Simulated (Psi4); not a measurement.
# revPBE/cc-pVDZ run of C2H7N (SMILES CCN)

What is the vertical singlet–triplet gap of C2H7N at revPBE/cc-pVDZ? 

The calculation is run with Psi4 1.11.

2 further runs of the same task are left out: 2 set aside as unsound or not needed.

### 1 The system as given

C2H7N has 10 atoms, charge 0, and is taken as a singlet. SMILES: `CCN`. Geometry: relaxed at PBE0-D4/def2-TZVP. This is one conformer, not always the lowest.

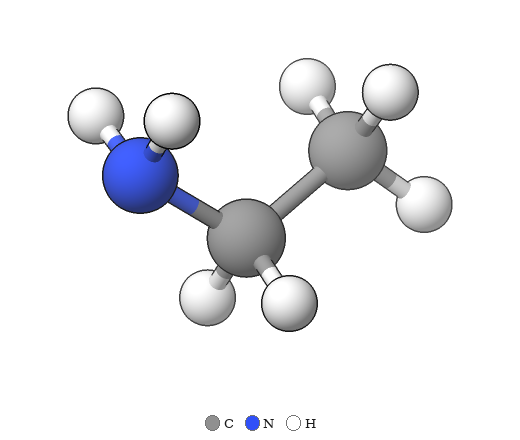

The structure, seen from a chosen angle (carbon grey, nitrogen blue, hydrogen white).

### 2 Energy and forces at revPBE/cc-pVDZ

Input file c2h7n.py:

```python
import psi4

psi4.set_memory('1600 MB')
psi4.set_num_threads(1)
psi4.core.set_output_file('psi4.out', False)

molecule = psi4.geometry("""
0 1
C     -0.786000     0.493000    -0.521100
C      0.079100    -0.652700    -0.018000
N      1.196800    -0.274900     0.831400
H     -1.603400     0.130900    -1.151600
H     -0.194800     1.198600    -1.112400
H     -1.227000     1.045500     0.313900
H      0.480900    -1.211500    -0.869300
H     -0.539300    -1.362800     0.540400
H      0.864200     0.221000     1.650200
H      1.812700     0.361800     0.339500
symmetry c1
""")

psi4.set_options({
    'basis': 'cc-pVDZ',
    'puream': True,
    'e_convergence': 1e-09,
    'd_convergence': 1e-08,
    'scf_type': 'pk',
    'dft_radial_points': 99,
    'dft_spherical_points': 590,
})

e, wfn = psi4.gradient("revpbe", return_wfn=True)
psi4.oeprop(wfn, "DIPOLE", "LOWDIN_CHARGES", "WIBERG_LOWDIN_INDICES")
print('gradient / Eh bohr^-1')
print(e.np.round(6))
print(f'energy = {wfn.energy():.10f} Eh')
```

The run is started by

```console
$ python c2h7n.py
```

psi4.out:

```text
[...]
  Running in c1 symmetry.
[...]
  Nuclear repulsion =   83.057808047011150
[...]
  Multiplicity = 1
[...]
  Nalpha       = 13
  Nbeta        = 13
[...]
    Number of basis functions: 77
[...]
   @RKS iter   1:  -134.67427118689557   -3.39101e-02   1.21541e-02 DIIS/ADIIS
[...]
   @RKS iter  11:  -135.12988033853222   -7.90124e-12   3.66714e-09 DIIS
[...]
    Orbital Energies [Eh]
    ---------------------
    Doubly Occupied:
       1A    -13.978638     2A     -9.919968     3A     -9.891649
       4A     -0.797551     5A     -0.654635     6A     -0.543067
       7A     -0.438949     8A     -0.385800     9A     -0.358042
      10A     -0.353897    11A     -0.310506    12A     -0.288076
      13A     -0.180160
[...]
  @RKS Final Energy:  -135.12988033853222
   => Energetics <=
    Nuclear Repulsion Energy =             83.0578080470111502
    One-Electron Energy =                -345.4748738446278935
    Two-Electron Energy =                 147.6587409023324540
    DFT Exchange-Correlation Energy =     -20.3715554432479635
    Empirical Dispersion Energy =           0.0000000000000000
    VV10 Nonlocal Energy =                  0.0000000000000000
    Total Energy =                       -135.1298803385322174
[...]
  -Total Gradient:
     Atom            X                  Y                   Z
    ------   -----------------  -----------------  -----------------
       1        0.000332847307     0.002121878273     0.000492746591
       2       -0.001087642969    -0.004913691135    -0.001327133655
       3       -0.007318149750     0.017971507428    -0.003496010623
       4        0.009051097817     0.002899820236     0.006855387926
       5       -0.005607631236    -0.007603402822     0.006203240207
       6        0.004848615596    -0.006062395411    -0.008237843024
       7       -0.004053265533     0.006315437962     0.009034372881
       8        0.006577422832     0.007882530259    -0.005665035463
       9        0.004500872318    -0.008400542491    -0.010027948474
      10       -0.007245820283    -0.010211222736     0.006167019930
[...]
 Multipole Moments:
 ------------------------------------------------------------------------------------
     Multipole            Electronic (a.u.)      Nuclear  (a.u.)        Total (a.u.)
 ------------------------------------------------------------------------------------
 L = 1.  Multiply by 2.5417464519 to convert [e a0] to [Debye]
 Dipole X            :          1.3730533           -1.5298814           -0.1568281
 Dipole Y            :         -0.7545086            1.1434262            0.3889177
 Dipole Z            :          0.9125537           -0.9842426           -0.0716890
 Magnitude           :                                                    0.4254307
[...]
```

On the terminal:

```text
gradient / Eh bohr^-1
[[ 0.000333  0.002122  0.000493]
 [-0.001088 -0.004914 -0.001327]
 [-0.007318  0.017972 -0.003496]
 [ 0.009051  0.0029    0.006855]
 [-0.005608 -0.007603  0.006203]
 [ 0.004849 -0.006062 -0.008238]
 [-0.004053  0.006315  0.009034]
 [ 0.006577  0.007883 -0.005665]
 [ 0.004501 -0.008401 -0.010028]
 [-0.007246 -0.010211  0.006167]]
energy = -135.1298803385 Eh
```

Wall time 22 s (1 thread of AMD EPYC 9R14 (Zen 4), shared host); peak memory 0.94 GiB.

### 3 The triplet, same level

Input file c2h7n.dat:

```
memory 1600 mb

molecule molecule1 {
  0 3
  C     -0.786000     0.493000    -0.521100
  C      0.079100    -0.652700    -0.018000
  N      1.196800    -0.274900     0.831400
  H     -1.603400     0.130900    -1.151600
  H     -0.194800     1.198600    -1.112400
  H     -1.227000     1.045500     0.313900
  H      0.480900    -1.211500    -0.869300
  H     -0.539300    -1.362800     0.540400
  H      0.864200     0.221000     1.650200
  H      1.812700     0.361800     0.339500
  symmetry c1
  no_reorient
  no_com
}

set {
  basis                cc-pVDZ
  reference            uks
  puream               true
  e_convergence        1e-09
  d_convergence        1e-08
  scf_type             pk
  dft_radial_points    99
  dft_spherical_points 590
  maxiter              200
}

E, wfn = gradient('revpbe', return_wfn=True)
oeprop(wfn, 'DIPOLE', 'MAYER_INDICES', 'MULLIKEN_CHARGES', title='REVPBE')
print_variables()
```

The run is started by

```console
$ psi4 -i c2h7n.dat -o c2h7n.out -n 1
```

c2h7n.out (excerpt; [...] marks lines left out):

```text
[...]
  Running in c1 symmetry.
[...]
  Nuclear repulsion =   83.057808047011150
[...]
  Multiplicity = 3
[...]
  Nalpha       = 14
  Nbeta        = 12
[...]
    Number of basis functions: 77
[...]
   @UKS iter   1:  -134.47355449881863    1.66807e-01   1.09411e-02 ADIIS/DIIS
[...]
   @UKS iter  15:  -134.89703491038421   -9.94760e-13   4.35939e-09 DIIS
[...]
   @S^2 Observed:                2.002396272E+00
[...]
  @UKS Final Energy:  -134.89703491038421
   => Energetics <=
    Nuclear Repulsion Energy =             83.0578080470111502
    One-Electron Energy =                -343.8065401041012024
    Two-Electron Energy =                 146.1052661906890933
    DFT Exchange-Correlation Energy =     -20.2535690439832621
    Empirical Dispersion Energy =           0.0000000000000000
    VV10 Nonlocal Energy =                  0.0000000000000000
    Total Energy =                       -134.8970349103842068
[...]
  -Total Gradient:
     Atom            X                  Y                   Z
    ------   -----------------  -----------------  -----------------
       1       -0.001918150682    -0.029634026239    -0.004542103054
       2       -0.010035732793     0.044576767548    -0.002481964865
       3        0.049198131811     0.012258668096     0.036856289896
       4        0.008499721889     0.015552441292     0.007816199196
       5       -0.007498460791    -0.006185166812     0.004196679918
       6        0.002210481869    -0.004752761202    -0.009217323763
       7       -0.007707671890     0.001182698250     0.010978383288
       8        0.007768400530     0.003468985531    -0.010423719386
       9        0.016674537725    -0.012733953894    -0.067618516852
      10       -0.057193026128    -0.023734164202     0.034434742355
[...]
 Multipole Moments:
[...]
  Mulliken Charges: (a.u.)
   Center  Symbol    Alpha    Beta     Spin     Total
       1     C     3.03633  2.94507  0.09125  0.01860
       2     C     2.97790  2.97765  0.00025  0.04445
       3     N     3.71403  2.92758  0.78645  0.35839
       4     H     0.51613  0.45806  0.05807  0.02581
       5     H     0.52472  0.47296  0.05176  0.00232
       6     H     0.52473  0.47295  0.05178  0.00232
       7     H     0.52679  0.46355  0.06324  0.00965
       8     H     0.52683  0.46355  0.06328  0.00962
       9     H     0.82643  0.40928  0.41715 -0.23570
      10     H     0.82611  0.40935  0.41676 -0.23546
[...]
```

Run time: 38 s. Hardware: 1 thread of AMD EPYC 9R14 (Zen 4), shared host; peak memory 0.93 GiB.

### 4 Results

Level: revPBE/cc-pVDZ.

| quantity | value |
| --- | --- |
| singlet: total energy | -135.12988 Eh |
| singlet: dipole moment | 1.08 D |
| singlet: HOMO energy | -4.90 eV |
| singlet: LUMO energy | 1.13 eV |
| singlet: HOMO–LUMO gap | 6.03 eV |
| singlet: largest force on an atom | 1.014 eV/Å |
| triplet: total energy | -134.89703 Eh |
| triplet: dipole moment | 1.92 D |
| triplet: HOMO energy (highest over α and β) | -0.13 eV |
| triplet: ⟨S²⟩ | 2.002 |
| triplet: largest force on an atom | 3.643 eV/Å |
| vertical energy of the triplet above the singlet | 6.336 eV |

In words: At this shape the triplet lies 6.34 eV (146 kcal/mol) above the singlet. The largest force (singlet) is 1.01 eV/Å: the shape isn't a stationary point for this species at this level.
